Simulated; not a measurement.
WH$_{5}$F$_{2}$: nudged elastic band (part 1 of 2)

WH$_{5}$F$_{2}$, multiplicity 2, computed with UKS PBE/def2-SVP.

The run did not end well. It belongs to a series of runs on one base structure; here: band between the two ends.

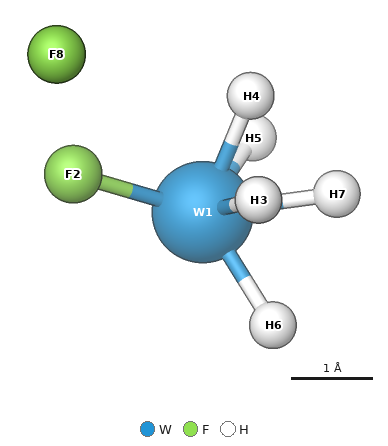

*The starting structure (ball-and-stick view, seen at a tilt; atoms are numbered from 1 in the order of the input). Sticks mark near contacts.*

Bond lengths as drawn: F–W 1.90 Å and H–W 1.65 to 1.71 Å.

Input file
```yaml
crystal:
  periodic: [false, false, false]
  atoms:
    - { symbol: W, position_ang: [-0.443425, -0.530274, 0.204046] }
    - { symbol: F, position_ang: [-0.394191, -0.639867, 2.095443] }
    - { symbol: H, position_ang: [1.12471, -0.00906, 0.319504] }
    - { symbol: H, position_ang: [-0.091891, 1.077238, 0.376022] }
    - { symbol: H, position_ang: [-1.568965, 0.468098, -0.59575] }
    - { symbol: H, position_ang: [0.559004, -1.471218, -0.807038] }
    - { symbol: H, position_ang: [0.261042, 0.325044, -1.079634] }
    - { symbol: F, position_ang: [0.553716, 0.78004, 3.407407] }
magnetization:
  spin_polarized: true
  initial_magnetization: 1
basis:
  gaussian: { orbitals: def2-SVP }
hamiltonian:
  xc: pbe
neb:
  order_check: false
  images: 9
  f_tol: 0.05
  max_iterations: 60
  final_atoms:
    - { symbol: W, position_ang: [0.07949253, -0.24342892, 0.17686362] }
    - { symbol: F, position_ang: [0.21972719, -0.7932231, 1.98622594] }
    - { symbol: H, position_ang: [1.19495069, -0.97367127, -0.86227851] }
    - { symbol: H, position_ang: [-0.31692332, 0.93127486, 2.49043502] }
    - { symbol: H, position_ang: [-1.48967265, 0.08930062, -0.40367708] }
    - { symbol: H, position_ang: [-0.40469853, -1.46511795, -0.88640257] }
    - { symbol: H, position_ang: [1.20971495, 0.91587592, -0.36011538] }
    - { symbol: F, position_ang: [-0.49259087, 1.53899083, 1.77894896] }
  initial_path:
    images:
      - { positions_ang: [[-0.443425, -0.530274, 0.204046], [-0.394191, -0.639867, 2.095443], [1.12471, -0.00906, 0.319504], [-0.091891, 1.077238, 0.376022], [-1.568965, 0.468098, -0.59575], [0.559004, -1.471218, -0.807038], [0.261042, 0.325044, -1.079634], [0.553716, 0.78004, 3.407407]] }
      - { positions_ang: [[-0.35065586, -0.4182447, 0.16350438], [-0.32877213, -0.531524, 2.0954752], [1.24734285, 0.00986551, 0.27090587], [-0.08145385, 1.21094432, 0.32156155], [-1.59457857, 0.36931389, -0.4913675], [0.46331254, -1.51417932, -0.66583919], [0.22725392, 0.28698134, -1.20650035], [0.41755109, 0.58684395, 3.43226003]] }
      - { positions_ang: [[-0.25788671, -0.30621539, 0.12296277], [-0.26335326, -0.423181, 2.0955074], [1.36997571, 0.02879103, 0.22230774], [-0.07101671, 1.34465064, 0.26710111], [-1.62019213, 0.27052978, -0.386985], [0.36762108, -1.55714063, -0.52464038], [0.19346584, 0.24891868, -1.33336669], [0.28138618, 0.3936479, 3.45711307]] }
      - { positions_ang: [[-0.16511757, -0.19418609, 0.08242115], [-0.19793439, -0.31483801, 2.0955396], [1.49260856, 0.04771654, 0.1737096], [-0.06057956, 1.47835696, 0.21264066], [-1.6458057, 0.17174567, -0.28260251], [0.27192962, -1.60010195, -0.38344156], [0.15967776, 0.21085602, -1.46023304], [0.14522127, 0.20045185, 3.4819661]] }
      - { positions_ang: [[-0.07234843, -0.08215679, 0.04187953], [-0.13251552, -0.20649501, 2.0955718], [1.61524142, 0.06664206, 0.12511147], [-0.05014241, 1.61206328, 0.15818021], [-1.67141927, 0.07296156, -0.17822001], [0.17623816, -1.64306326, -0.24224275], [0.12588969, 0.17279336, -1.58709939], [0.00905636, 0.0072558, 3.50681914]] }
      - { positions_ang: [[0.02042072, 0.02987251, 0.00133791], [-0.06709665, -0.09815201, 2.095604], [1.73787427, 0.08556757, 0.07651334], [-0.03970527, 1.7457696, 0.10371976], [-1.69703284, -0.02582254, -0.07383751], [0.0805467, -1.68602458, -0.10104394], [0.09210161, 0.13473069, -1.71396574], [-0.12710855, -0.18594025, 3.53167217]] }
      - { positions_ang: [[0.03223508, -0.02478777, 0.03644306], [-0.00973188, -0.23716623, 2.07372839], [1.62928956, -0.1262802, -0.11124503], [-0.09514888, 1.58287066, 0.58106282], [-1.6555608, -0.00279791, -0.13980543], [-0.01650234, -1.64184325, -0.25811566], [0.31562428, 0.29095974, -1.44319566], [-0.20020502, 0.15904596, 3.18112753]] }
      - { positions_ang: [[0.04404944, -0.07944806, 0.0715482], [0.04763289, -0.37618044, 2.05185278], [1.52070484, -0.33812796, -0.2990034], [-0.15059249, 1.41997171, 1.05840587], [-1.61408876, 0.02022672, -0.20577334], [-0.11355139, -1.59766192, -0.41518739], [0.53914695, 0.44718879, -1.17242559], [-0.27330148, 0.50403218, 2.83058289]] }
      - { positions_ang: [[0.05586381, -0.13410835, 0.10665334], [0.10499766, -0.51519466, 2.02997716], [1.41212013, -0.54997573, -0.48676177], [-0.2060361, 1.25707276, 1.53574892], [-1.57261672, 0.04325135, -0.27174125], [-0.21060044, -1.5534806, -0.57225912], [0.76266961, 0.60341783, -0.90165552], [-0.34639794, 0.8490184, 2.48003824]] }
      - { positions_ang: [[0.06767817, -0.18876864, 0.14175848], [0.16236242, -0.65420888, 2.00810155], [1.30353541, -0.7618235, -0.67452014], [-0.26147971, 1.09417381, 2.01309197], [-1.53114469, 0.06627598, -0.33770917], [-0.30764948, -1.50929927, -0.72933085], [0.98619228, 0.75964688, -0.63088545], [-0.41949441, 1.19400462, 2.1294936]] }
      - { positions_ang: [[0.07949253, -0.24342892, 0.17686362], [0.21972719, -0.7932231, 1.98622594], [1.19495069, -0.97367127, -0.86227851], [-0.31692332, 0.93127486, 2.49043502], [-1.48967265, 0.08930062, -0.40367708], [-0.40469853, -1.46511795, -0.88640257], [1.20971495, 0.91587592, -0.36011538], [-0.49259087, 1.53899083, 1.77894896]] }
```

Run on 2 threads of Arm Neoverse V2, 24 GiB of memory available, shared host.

Launch command:
```bash
dft run input.yaml --threads 2 --pin off --max-ram 3072MiB --backend cpu --events-out ev --progress --plain --runs-dir out
```

The program's output
```
Engine: dft, aarch64-unknown-linux-gnu
Functional definition: PBE
  parameter kappa = 0.804
  parameter beta = 0.06672455060314922
  exchange = pbe_x(kappa = kappa, mu = beta*pi^2/3)
  correlation = pbe_c(beta = beta)
893 factors; their error is unknown
mean field evaluation 1: about -7323.2984 eV, gradient 3.0e1 eV
mean field evaluation 2: about -6975.0155 eV, gradient 1.5e2 eV
mean field evaluation 4: about -7317.8843 eV, gradient 3.5e1 eV
mean field evaluation 8: about -7327.3911 eV, gradient 1.5e-1 eV
mean field evaluation 16: about -7317.9891 eV, gradient 3.1e1 eV
mean field evaluation 32: about -7326.8325 eV, gradient 7.5e-1 eV
mean field -7327.39123390 eV, -269.2766611617 hartree, gradient 2.6e-5 eV, S^2 0.751273; 8 other end points of the search recorded, 0 dependent functions left out
the calculation of the forces begins
reference -7327.39129060 eV, -269.2766632454 hartree; 19, 18 occupied and 66, 67 virtual orbitals, 893 factors
893 factors; their error is unknown
mean field evaluation 64: about -7331.4793 eV, gradient 2.1e-4 eV
mean field -7331.47932202 eV, -269.4268956291 hartree, gradient 7.3e-6 eV, S^2 0.754226; 1 other end points of the search recorded, 0 dependent functions left out
[... from here on the field's lines of each further geometry are left out, up to the last ...]
NEB iter   1: max|band force component| = 1.412e3 eV/Å  barrier→ = 206.6567 eV  barrier← = 210.7448 eV  Δτ_max = 0.1992 Å  (2907 SCF iters)
NEB iter   2: max|band force component| = 2.555e2 eV/Å  barrier→ = 39.4851 eV  barrier← = 43.5732 eV  Δτ_max = 0.2000 Å  (558 SCF iters)
NEB iter   3: max|band force component| = 1.682e2 eV/Å  barrier→ = 27.2357 eV  barrier← = 31.3238 eV  Δτ_max = 0.2000 Å  (489 SCF iters)
NEB iter   4: max|band force component| = 7.939e1 eV/Å  barrier→ = 10.3504 eV  barrier← = 14.4385 eV  Δτ_max = 0.1981 Å  (468 SCF iters)
NEB iter   5: max|band force component| = 4.037e1 eV/Å  barrier→ = 2.1340 eV  barrier← = 6.2221 eV  Δτ_max = 0.2000 Å  (428 SCF iters)
NEB iter   6: max|band force component| = 2.410e1 eV/Å  barrier→ = 1.6350 eV  barrier← = 5.7231 eV  Δτ_max = 0.2000 Å  (429 SCF iters)
NEB iter   7: max|band force component| = 1.734e1 eV/Å  barrier→ = 1.4268 eV  barrier← = 5.5149 eV  Δτ_max = 0.1023 Å  (436 SCF iters)
NEB iter   8: max|band force component| = 9.550e0 eV/Å  barrier→ = 1.1718 eV  barrier← = 5.2599 eV  Δτ_max = 0.1017 Å  (442 SCF iters)
NEB iter   9: max|band force component| = 4.265e0 eV/Å  barrier→ = 0.9305 eV  barrier← = 5.0186 eV  Δτ_max = 0.2000 Å  (454 SCF iters)
NEB iter  10: max|band force component| = 3.251e0 eV/Å  barrier→ = 0.8272 eV  barrier← = 4.9153 eV  Δτ_max = 0.2000 Å  (473 SCF iters)
NEB iter  11: max|band force component| = 3.922e0 eV/Å  barrier→ = 0.4568 eV  barrier← = 4.5448 eV  Δτ_max = 0.2000 Å  (486 SCF iters)
NEB iter  12: max|band force component| = 2.913e0 eV/Å  barrier→ = 0.3077 eV  barrier← = 4.3958 eV  Δτ_max = 0.1022 Å  (458 SCF iters)
NEB iter  13: max|band force component| = 1.887e0 eV/Å  barrier→ = 0.2115 eV  barrier← = 4.2996 eV  Δτ_max = 0.1023 Å  (461 SCF iters)
NEB iter  14: max|band force component| = 1.801e0 eV/Å  barrier→ = 0.1977 eV  barrier← = 4.2858 eV  Δτ_max = 0.2000 Å  (504 SCF iters)
NEB iter  15: max|band force component| = 3.137e0 eV/Å  barrier→ = 0.1584 eV  barrier← = 4.2465 eV  Δτ_max = 0.1030 Å  (549 SCF iters)
NEB iter  16: max|band force component| = 2.386e0 eV/Å  barrier→ = 0.1383 eV  barrier← = 4.2264 eV  Δτ_max = 0.2000 Å  (520 SCF iters)
NEB iter  17: max|band force component| = 1.977e0 eV/Å  barrier→ = 0.1343 eV  barrier← = 4.2224 eV  Δτ_max = 0.2000 Å  (461 SCF iters)
NEB iter  18: max|band force component| = 1.359e0 eV/Å  barrier→ = 0.1816 eV  barrier← = 4.2697 eV  Δτ_max = 0.2000 Å  (455 SCF iters)
NEB iter  19: max|band force component| = 1.253e0 eV/Å  barrier→ = 0.2871 eV  barrier← = 4.3752 eV  Δτ_max = 0.2000 Å  (458 SCF iters)
NEB iter  20: max|band force component| = 1.540e0 eV/Å  barrier→ = 0.3434 eV  barrier← = 4.4314 eV  Δτ_max = 0.1022 Å  (462 SCF iters)
NEB iter  21: max|band force component| = 2.970e0 eV/Å  barrier→ = 0.2179 eV  barrier← = 4.3060 eV  Δτ_max = 0.0507 Å  (489 SCF iters)
NEB iter  22: max|band force component| = 3.386e0 eV/Å  barrier→ = 0.1347 eV  barrier← = 4.2228 eV  Δτ_max = 0.1027 Å  (411 SCF iters)
NEB iter  23: max|band force component| = 3.489e0 eV/Å  barrier→ = 0.0672 eV  barrier← = 4.1553 eV  Δτ_max = 0.2000 Å  (405 SCF iters)
NEB iter  24: max|band force component| = 3.071e0 eV/Å  barrier→ = 0.1026 eV  barrier← = 4.1906 eV  Δτ_max = 0.2000 Å  (416 SCF iters)
NEB iter  25: max|band force component| = 2.254e0 eV/Å  barrier→ = 0.0981 eV  barrier← = 4.1862 eV  Δτ_max = 0.1013 Å  (417 SCF iters)
NEB iter  26: max|band force component| = 1.481e0 eV/Å  barrier→ = 0.0570 eV  barrier← = 4.1451 eV  Δτ_max = 0.1038 Å  (444 SCF iters)
NEB iter  27: max|band force component| = 2.915e0 eV/Å  barrier→ = 0.0088 eV  barrier← = 4.0969 eV  Δτ_max = 0.0502 Å  (447 SCF iters)
NEB iter  28: max|band force component| = 1.987e0 eV/Å  barrier→ = 0.0000 eV  barrier← = 4.0881 eV  Δτ_max = 0.1021 Å  (395 SCF iters)
NEB iter  29: max|band force component| = 2.783e0 eV/Å  barrier→ = 0.0000 eV  barrier← = 4.0881 eV  Δτ_max = 0.2000 Å  (418 SCF iters)
NEB iter  30: max|band force component| = 3.083e0 eV/Å  barrier→ = 0.0000 eV  barrier← = 4.0881 eV  Δτ_max = 0.2000 Å  (423 SCF iters)
NEB iter  31: max|band force component| = 2.048e0 eV/Å  barrier→ = 0.0002 eV  barrier← = 4.0883 eV  Δτ_max = 0.1012 Å  (404 SCF iters)
NEB iter  32: max|band force component| = 2.667e0 eV/Å  barrier→ = 0.0228 eV  barrier← = 4.1109 eV  Δτ_max = 0.0502 Å  (396 SCF iters)
NEB iter  33: max|band force component| = 1.667e0 eV/Å  barrier→ = 0.0224 eV  barrier← = 4.1105 eV  Δτ_max = 0.1014 Å  (364 SCF iters)
NEB iter  34: max|band force component| = 1.280e0 eV/Å  barrier→ = 0.0261 eV  barrier← = 4.1142 eV  Δτ_max = 0.1025 Å  (363 SCF iters)
NEB iter  35: max|band force component| = 1.139e0 eV/Å  barrier→ = 0.0375 eV  barrier← = 4.1256 eV  Δτ_max = 0.1012 Å  (370 SCF iters)
NEB iter  36: max|band force component| = 8.918e-1 eV/Å  barrier→ = 0.0268 eV  barrier← = 4.1148 eV  Δτ_max = 0.1010 Å  (381 SCF iters)
NEB iter  37: max|band force component| = 8.276e-1 eV/Å  barrier→ = 0.0173 eV  barrier← = 4.1053 eV  Δτ_max = 0.1017 Å  (372 SCF iters)
NEB iter  38: max|band force component| = 8.517e-1 eV/Å  barrier→ = 0.0121 eV  barrier← = 4.1002 eV  Δτ_max = 0.1028 Å  (370 SCF iters)
NEB iter  39: max|band force component| = 6.722e-1 eV/Å  barrier→ = 0.0062 eV  barrier← = 4.0943 eV  Δτ_max = 0.1006 Å  (371 SCF iters)
NEB iter  40: max|band force component| = 7.039e-1 eV/Å  barrier→ = 0.0000 eV  barrier← = 4.0881 eV  Δτ_max = 0.1013 Å  (366 SCF iters)
NEB iter  41: max|band force component| = 5.984e-1 eV/Å  barrier→ = 0.0000 eV  barrier← = 4.0881 eV  Δτ_max = 0.1013 Å  (365 SCF iters)
NEB iter  42: max|band force component| = 9.165e-1 eV/Å  barrier→ = 0.0000 eV  barrier← = 4.0881 eV  Δτ_max = 0.0505 Å  (372 SCF iters)
NEB iter  43: max|band force component| = 5.785e-1 eV/Å  barrier→ = 0.0000 eV  barrier← = 4.0881 eV  Δτ_max = 0.1024 Å  (344 SCF iters)
NEB iter  44: max|band force component| = 6.555e-1 eV/Å  barrier→ = 0.0000 eV  barrier← = 4.0881 eV  Δτ_max = 0.1006 Å  (367 SCF iters)
NEB iter  45: max|band force component| = 7.848e-1 eV/Å  barrier→ = 0.0000 eV  barrier← = 4.0881 eV  Δτ_max = 0.1013 Å  (377 SCF iters)
NEB iter  46: max|band force component| = 8.991e-1 eV/Å  barrier→ = 0.0000 eV  barrier← = 4.0881 eV  Δτ_max = 0.1014 Å  (371 SCF iters)
NEB iter  47: max|band force component| = 1.559e0 eV/Å  barrier→ = 0.0323 eV  barrier← = 4.1204 eV  Δτ_max = 0.0503 Å  (421 SCF iters)
NEB iter  48: max|band force component| = 1.459e0 eV/Å  barrier→ = 0.0498 eV  barrier← = 4.1379 eV  Δτ_max = 0.1003 Å  (356 SCF iters)
NEB iter  49: max|band force component| = 1.438e0 eV/Å  barrier→ = 0.1073 eV  barrier← = 4.1954 eV  Δτ_max = 0.2000 Å  (434 SCF iters)
NEB iter  50: max|band force component| = 1.857e0 eV/Å  barrier→ = 0.1302 eV  barrier← = 4.2183 eV  Δτ_max = 0.2000 Å  (407 SCF iters)
NEB iter  51: max|band force component| = 2.066e0 eV/Å  barrier→ = 0.1042 eV  barrier← = 4.1923 eV  Δτ_max = 0.2000 Å  (363 SCF iters)
NEB iter  52: max|band force component| = 3.615e0 eV/Å  barrier→ = 0.0000 eV  barrier← = 4.0881 eV  Δτ_max = 0.1014 Å  (357 SCF iters)
NEB iter  53: max|band force component| = 2.264e0 eV/Å  barrier→ = 0.0000 eV  barrier← = 4.0881 eV  Δτ_max = 0.1010 Å  (353 SCF iters)
NEB iter  54: max|band force component| = 2.497e0 eV/Å  barrier→ = 0.0000 eV  barrier← = 4.0881 eV  Δτ_max = 0.2000 Å  (347 SCF iters)
NEB iter  55: max|band force component| = 2.636e0 eV/Å  barrier→ = 0.0000 eV  barrier← = 4.0881 eV  Δτ_max = 0.2000 Å  (354 SCF iters)
NEB iter  56: max|band force component| = 2.536e0 eV/Å  barrier→ = 0.0000 eV  barrier← = 4.0881 eV  Δτ_max = 0.2000 Å  (331 SCF iters)
NEB iter  57: max|band force component| = 3.206e0 eV/Å  barrier→ = 0.0000 eV  barrier← = 4.0881 eV  Δτ_max = 0.1014 Å  (335 SCF iters)
NEB iter  58: max|band force component| = 3.273e0 eV/Å  barrier→ = 0.0000 eV  barrier← = 4.0881 eV  Δτ_max = 0.2000 Å  (327 SCF iters)
NEB iter  59: max|band force component| = 1.742e0 eV/Å  barrier→ = 0.0000 eV  barrier← = 4.0881 eV  Δτ_max = 0.2000 Å  (336 SCF iters)
the calculation of the forces begins
reference -7330.76021609 eV, -269.4004689735 hartree; 19, 18 occupied and 66, 67 virtual orbitals, 893 factors
these checks for a lower state are left out or cut short: starts, cluster_reference, orbital_swaps, neighbouring_geometries, increment
893 factors; their error is unknown
mean field -7331.39748878 eV, -269.4238883128 hartree, gradient 2.1e-5 eV, S^2 0.756516; 0 other end points of the search recorded, 0 dependent functions left out
the calculation of the forces begins
reference -7331.39755327 eV, -269.4238906829 hartree; 19, 18 occupied and 66, 67 virtual orbitals, 893 factors
NEB iter  60: max|band force component| = 2.174e0 eV/Å  barrier→ = 0.0000 eV  barrier← = 4.0881 eV  Δτ_max = 0.1029 Å  (332 SCF iters)
```

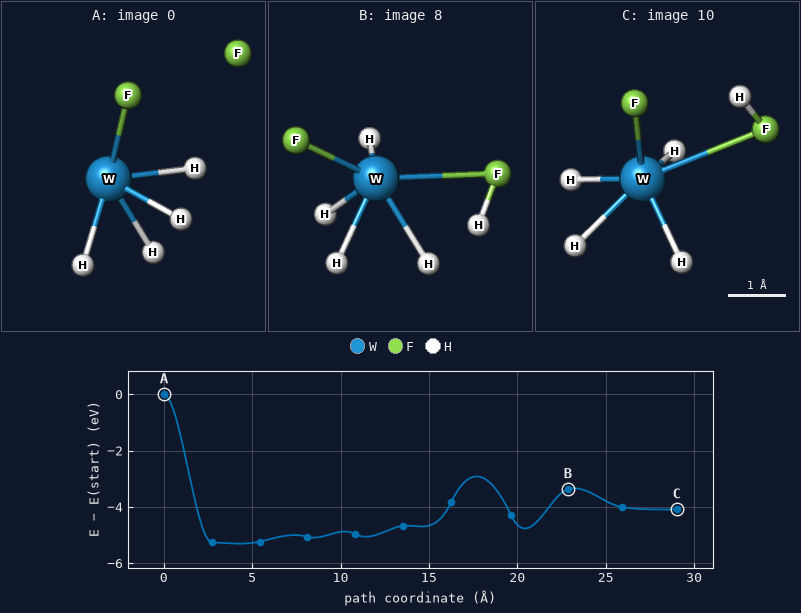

*Images of the last band (counted from 0; ball-and-stick, seen at a tilt) above the energy along the path; the line is a cubic interpolation that uses the forces.*

No image lies above both ends; the end is 4.088 eV below the start. A local maximum stands at image 6, −3.834 eV from the start. A local maximum stands at image 8, −3.369 eV from the start. The path is 29.01 Å long. The band had not converged after 60 iterations.

Run time: the PBE/def2-SVP path search behind this (8 atoms in its input) lasted 25 min of wall time on 2 threads of Arm Neoverse V2. The machine was shared, and the program was a development build.
